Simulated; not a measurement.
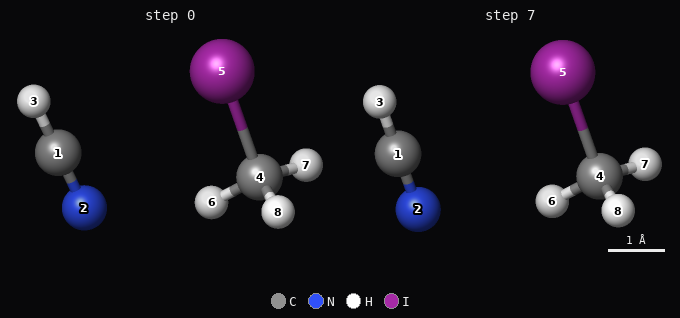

The structure of C₂H₄IN before (left) and after (right) a relaxation, at one scale.

A ball-and-stick model, seen at a tilt.

These are results of RKS PBE0-D4/def2-TZVP, not measurements.

Input
```yaml
crystal:
  periodic: [false, false, false]
  atoms:
    - {symbol: C, position_ang: [-0.061801, -0.062001, -2.289844]}
    - {symbol: N, position_ang: [-0.934398, 0.591451, -1.871293]}
    - {symbol: H, position_ang: [0.750471, -0.670166, -2.679300]}
    - {symbol: C, position_ang: [-0.131601, 0.167419, 1.429840]}
    - {symbol: I, position_ang: [1.522145, -1.109231, 0.857946]}
    - {symbol: H, position_ang: [-0.639630, 0.482903, 0.500687]}
    - {symbol: H, position_ang: [-0.796933, -0.428381, 2.077223]}
    - {symbol: H, position_ang: [0.291747, 1.028006, 1.974841]}
basis:
  gaussian: {orbitals: def2-TZVP}
hamiltonian: {xc: pbe0, dispersion: d4}
relax: {f_tol: 0.005, max_steps: 200}
```

Run as
```bash
dft run in.yaml --threads 4 --pin off --events-out ev --progress --plain --max-ram 9574MiB
```

Describe what moved and what it gained.

Answer. After 6 accepted moves (7 points after the start) the energy has fallen by 0.064 eV. Largest force component: 1.9 eV/Å at the start, 0.0028 eV/Å at the end. The line search rejected the trial step at point 3 of the run, counted from 0. The atom that moves furthest after the best rigid fit is N2 (0.12 Å). Largest moves by element: N 0.12 Å, H 0.11 Å, C 0.02 Å, I 0.02 Å. Near-neighbour distances that change, for instance: C4–I5 2.166 → 2.130 Å, C1–N2 1.168 → 1.146 Å, C4–H6 1.105 → 1.086 Å, C1–H3 1.087 → 1.069 Å.

Limits of the set-up: the start holds two separate molecules, 2.4 Å apart at their closest, whose relative position is a soft coordinate.

Timing: the PBE0-D4/def2-TZVP relaxation behind this (8 atoms in its input) took 11 s (wall time) on 4 threads of Intel Xeon 6975P-C. The host was shared, so the time is rough. The program was a development build.
